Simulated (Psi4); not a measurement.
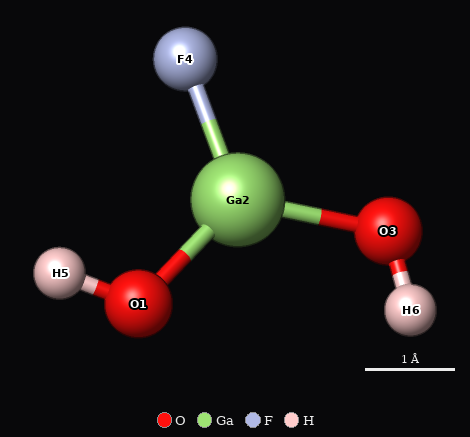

**Figure 1.** The input geometry (ball-and-stick view, seen at a tilt; atoms are numbered from 1 in the order of the input). Sticks mark near contacts. Bond lengths as drawn: F–Ga 1.74 Å, Ga–O 1.76 to 1.77 Å and H–O 0.96 Å.

Energy and gradient calculation of GaH2O2F (charge +1) (part 1 of 2)

The run: energy and gradient calculation of GaH2O2F, charge +1, multiplicity 2. Method and program: SVWN5/6-31G*, UKS (Psi4 1.11).

The geometry is that of the parent species in another charge or spin state. The geometry comes from this level: PBE0-D4/def2-TZVP.

### Input file (job.py)
```python
import psi4

psi4.set_memory('2200 MB')
psi4.set_num_threads(1)
psi4.set_output_file('run.log', False)

molecule = psi4.geometry("""
1 2
O     -0.297200     1.351000    -0.574800
Ga    -0.068200    -0.342400    -0.117600
O      0.794400    -0.842300     1.335300
F     -0.722600    -1.588800    -1.144800
H     -0.788800     1.459000    -1.392800
H      1.124200    -0.100400     1.848500
symmetry c1
no_reorient
no_com
""")

psi4.set_options({
    'basis': '6-31G*',
    'reference': 'uks',
    'puream': True,
    'e_convergence': 1e-09,
    'd_convergence': 1e-06,
    'scf_type': 'pk',
    'dft_radial_points': 99,
    'dft_spherical_points': 590,
    'maxiter': 150,
    'level_shift': 0.3,
    'level_shift_cutoff': 1e-09,
})

e, wfn = psi4.gradient('scf', dft_functional={"name": "SVWN5", "x_functionals": {"LDA_X": {}}, "c_functionals": {"LDA_C_VWN": {}}}, return_wfn=True)
psi4.oeprop(wfn, 'LOWDIN_CHARGES', 'WIBERG_LOWDIN_INDICES', 'DIPOLE', title='SCF')
print('gradient / Eh bohr^-1')
print(e.np.round(6))
print(f'energy = {wfn.energy():.10f} Eh')
```

Run on 1 thread of AMD EPYC (Zen 3), 32 GiB of memory available, shared host.

Launch command:
```bash
python job.py
```

### Output
```
[ 0.01575585  0.02837169  0.02081953]
 [ 0.00294993  0.02471014  0.0026763 ]
 [-0.00557093 -0.00940451 -0.00649791]
 [ 0.01871277 -0.00675744  0.02936866]
 [-0.01468393 -0.02404722 -0.0217326 ]]

    h
    h
    h

    -----------------------------------------------------------------------

    Memory:     2.0 GiB
    Threads:    1
                ecpint, einsums, f̶o̶r̶t̶e̶, gauxc, gcp, g̶d̶m̶a̶, geometric, g̶p̶u̶_̶d̶f̶c̶c̶,
                i̶n̶t̶e̶g̶r̶a̶t̶o̶r̶x̶x̶, i̶p̶i̶, libefp, m̶d̶i̶, m̶p̶2̶d̶, m̶r̶c̶c̶, ooo,
                o̶p̶e̶n̶f̶e̶r̶m̶i̶o̶n̶p̶s̶i̶4̶, pcmsolver, p̶s̶i̶4̶f̶o̶c̶k̶c̶i̶, p̶s̶i̶x̶a̶s̶,
                p̶y̶e̶i̶n̶s̶u̶m̶s̶, r̶e̶s̶p̶, s̶i̶m̶i̶n̶t̶, s̶n̶s̶m̶p̶2̶,
                v̶2̶r̶d̶m̶_̶c̶a̶s̶s̶c̶f̶

gradient() will perform analytic gradient computation.

   => Loading Basis Set <=

    Name: 6-31G*
    Role: ORBITAL
    Keyword: BASIS

         ---------------------------------------------------------
                                   SCF
                              UKS Reference
                        1 Threads,   2098 MiB Core
         ---------------------------------------------------------

  ==> Geometry <==

    Molecular point group: c1
    Full point group: C1

    Geometry (in Angstrom), charge = 1, multiplicity = 2:

       Center              X                  Y                   Z               Mass
    ------------   -----------------  -----------------  -----------------  -----------------
         O           -0.297200000000     1.351000000000    -0.574800000000    15.994914619570
         GA          -0.068200000000    -0.342400000000    -0.117600000000    68.925573500000
         O            0.794400000000    -0.842300000000     1.335300000000    15.994914619570
         F           -0.722600000000    -1.588800000000    -1.144800000000    18.998403162730
         H           -0.788800000000     1.459000000000    -1.392800000000     1.007825032230
         H            1.124200000000    -0.100400000000     1.848500000000     1.007825032230

  Running in c1 symmetry.

  Rotational constants: A =      0.19738  B =      0.16520  C =      0.08994 [cm^-1]
  Rotational constants: A =   5917.33688  B =   4952.63548  C =   2696.39785 [MHz]
  Nuclear repulsion =  297.914371308642558

  Charge       = 1
  Multiplicity = 2
  Electrons    = 57
  Nalpha       = 29
  Nbeta        = 28

  ==> Algorithm <==

  SCF Algorithm Type is PK.
  DIIS enabled.
  MOM disabled.
  Fractional occupation disabled.
  Guess Type is SAD.
  Energy threshold   = 1.00e-09
  Density threshold  = 1.00e-06
  Integral threshold = 1.00e-12

  ==> Primary Basis <==

  Basis Set: 6-31G*
    Blend: 6-31G*
    Number of shells: 34
    Number of basis functions: 78
    Number of Cartesian functions: 84
    Spherical Harmonics?: true
    Max angular momentum: 2

  ==> DFT Potential <==

   => LibXC <=

    Version 7.1.2

   => Composite Functional: SVWN5 <=

    Slater exchange
    Vosko, Wilk & Nusair (VWN5)

    Deriv               =              1
    GGA                 =          FALSE
    Meta                =          FALSE

    Exchange Hybrid     =          FALSE
    MP2 Hybrid          =          FALSE

   => Exchange Functionals <=

    1.0000         XC_LDA_X

   => Correlation Functionals <=

    1.0000     XC_LDA_C_VWN

   => LibXC Density Thresholds  <==

    XC_LDA_C_VWN:  1.00E-15
    XC_LDA_X:  1.00E-15

   => Molecular Quadrature <=

    Radial Scheme          =       TREUTLER
    Pruning Scheme         =           NONE
    Nuclear Scheme         =       TREUTLER

    Blocking Scheme        =         OCTREE
    BS radius alpha        =              1
    Pruning alpha          =              1
    Radial Points          =             99
    Spherical Points       =            590
    Total Points           =         337326
    Total Blocks           =           2473
    Max Points             =            256
    Max Functions          =             76
    Weights Tolerance      =       1.00E-15

  ==> Integral Setup <==

  Using in-core PK algorithm.
   Calculation information:
      Number of atoms:                   6
      Number of AO shells:              34
      Number of primitives:             96
      Number of atomic orbitals:        84
      Number of basis functions:        78

      Integral cutoff                 1.00e-12
      Number of threads:                 1

  Performing in-core PK
  Using 9495642 doubles for integral storage.
  We computed 157840 shell quartets total.
  Whereas there are 177310 unique shell quartets.

  ==> DiskJK: Disk-Based J/K Matrices <==

    J tasked:                  Yes
    K tasked:                   No
    wK tasked:                  No
    Memory [MiB]:             1434
    Schwarz Cutoff:          1E-12

  Cached 100.0% of DFT collocation blocks in 0.135 [GiB].

  Minimum eigenvalue in the overlap matrix is 1.7816309202E-02.
  Reciprocal condition number of the overlap matrix is 4.7408145508E-03.
    Using symmetric orthogonalization.

  ==> Pre-Iterations <==

  SCF Guess: Superposition of Atomic Densities via on-the-fly atomic UHF (no occupation information).

   -------------------------
    Irrep   Nso     Nmo
   -------------------------
     A         78      78
   -------------------------
    Total      78      78
   -------------------------

  ==> Iterations <==

                        Total Energy        Delta E     RMS |[F,P]|

   @UKS iter SAD: -2168.09818375677014   -2.16810e+03   0.00000e+00
   @UKS iter   1: -2168.78770645054237   -6.89523e-01   4.07083e-02 ADIIS/DIIS/SHIFT
   @UKS iter   2: -2157.84017911440196    1.09475e+01   1.01375e-01 ADIIS/SHIFT
   @UKS iter   3: -2169.11173075593388   -1.12716e+01   3.68195e-02 ADIIS/DIIS/SHIFT
   @UKS iter   4: -2170.83153546318999   -1.71980e+00   9.06210e-03 ADIIS/DIIS/SHIFT
   @UKS iter   5: -2170.94666290711302   -1.15127e-01   2.94333e-03 ADIIS/DIIS/SHIFT
   @UKS iter   6: -2170.97123555766484   -2.45727e-02   9.54092e-04 ADIIS/DIIS/SHIFT
   @UKS iter   7: -2170.97418980518387   -2.95425e-03   8.17715e-04 ADIIS/DIIS/SHIFT
   @UKS iter   8: -2170.97674419754321   -2.55439e-03   4.65635e-04 ADIIS/DIIS/SHIFT
   @UKS iter   9: -2170.97843271680040   -1.68852e-03   3.30671e-04 ADIIS/DIIS/SHIFT
[... 125 lines of further cycles ...]
   @UKS iter 135: -2170.99677440131381   -8.84802e-09   1.32641e-06 DIIS/SHIFT
   @UKS iter 136: -2170.99677440786445   -6.55064e-09   8.73203e-07 DIIS/SHIFT
   @UKS iter 137: -2170.99677441162021   -3.75576e-09   7.18381e-07 DIIS/SHIFT
   @UKS iter 138: -2170.99677441421272   -2.59251e-09   7.49972e-07 DIIS/SHIFT
   @UKS iter 139: -2170.99677441688482   -2.67210e-09   6.94070e-07 DIIS/SHIFT
   @UKS iter 140: -2170.99677441981430   -2.92948e-09   5.19231e-07 DIIS/SHIFT
   @UKS iter 141: -2170.99677442246320   -2.64890e-09   3.12159e-07 DIIS/SHIFT
   @UKS iter 142: -2170.99677442409302   -1.62981e-09   4.49840e-07 DIIS/SHIFT
   @UKS iter 143: -2170.99677442549046   -1.39744e-09   5.55999e-07 DIIS/SHIFT
   @UKS iter 144: -2170.99677442586017   -3.69710e-10   8.41018e-07 DIIS/SHIFT
  Energy and wave function converged.

  ==> Post-Iterations <==

   Electrons on quadrature grid:
      Nalpha   =   29.0000004426 ; deviation = 4.426e-07
      Nbeta    =   28.0000003912 ; deviation = 3.912e-07
      Ntotal   =   57.0000008338 ; deviation = 8.338e-07

   @Spin Contamination Metric:   3.576242419E-03
   @S^2 Expected:                7.500000000E-01
   @S^2 Observed:                7.535762424E-01
   @S   Expected:                5.000000000E-01
   @S   Observed:                5.000000000E-01

    Orbital Energies [Eh]
    ---------------------

    Alpha Occupied:

       1A   -370.515795     2A    -45.585508     3A    -40.489828
       4A    -40.485080     5A    -40.484398     6A    -24.317571
       7A    -18.950103     8A    -18.948372     9A     -5.576944
      10A     -3.925819    11A     -3.917260    12A     -3.915499
      13A     -1.273927    14A     -1.223874    15A     -1.216774
      16A     -1.054874    17A     -1.052722    18A     -1.051047
      19A     -1.045344    20A     -1.041781    21A     -0.767217
      22A     -0.734847    23A     -0.649304    24A     -0.615669
      25A     -0.607894    26A     -0.598450    27A     -0.592701
      28A     -0.566017    29A     -0.564770

    Alpha Virtual:

      30A     -0.041453    31A      0.018524    32A      0.103190
      33A      0.114667    34A      0.165629    35A      0.214659
      36A      0.230938    37A      0.237164    38A      0.294153
      39A      0.304769    40A      0.461680    41A      0.469120
      42A      0.538500    43A      0.679583    44A      0.689023
      45A      0.881823    46A      0.890986    47A      0.907510
      48A      0.927058    49A      0.968911    50A      1.018717
      51A      1.097122    52A      1.164713    53A      1.294895
      54A      1.329405    55A      1.364102    56A      1.440702
      57A      1.501414    58A      1.649069    59A      1.658600
      60A      1.688856    61A      1.752823    62A      1.787254
      63A      1.793068    64A      1.822724    65A      1.905020
      66A      1.936644    67A      1.968904    68A      2.051563
      69A      2.107310    70A      2.217119    71A      2.308833
      72A      2.399989    73A      2.420773    74A      2.743290
      75A      2.753262    76A      2.967520    77A      3.037170
      78A      3.123594

    Beta Occupied:

       1A   -370.515871     2A    -45.585129     3A    -40.489521
       4A    -40.484730     5A    -40.484273     6A    -24.314381
       7A    -18.938555     8A    -18.936858     9A     -5.576479
      10A     -3.925319    11A     -3.916683    12A     -3.915296
      13A     -1.268044    14A     -1.203650    15A     -1.196107
      16A     -1.054002    17A     -1.052571    18A     -1.049873
      19A     -1.043579    20A     -1.040367    21A     -0.758024
      22A     -0.723235    23A     -0.641117    24A     -0.594654
      25A     -0.585621    26A     -0.583966    27A     -0.555148
      28A     -0.554240

    Beta Virtual:
```

Time and hardware: the Psi4 run behind this (6 atoms in its input) took 1.9 min on one thread of AMD EPYC 7R43 (Zen 3). The machine was shared with other jobs, which can slow a run.
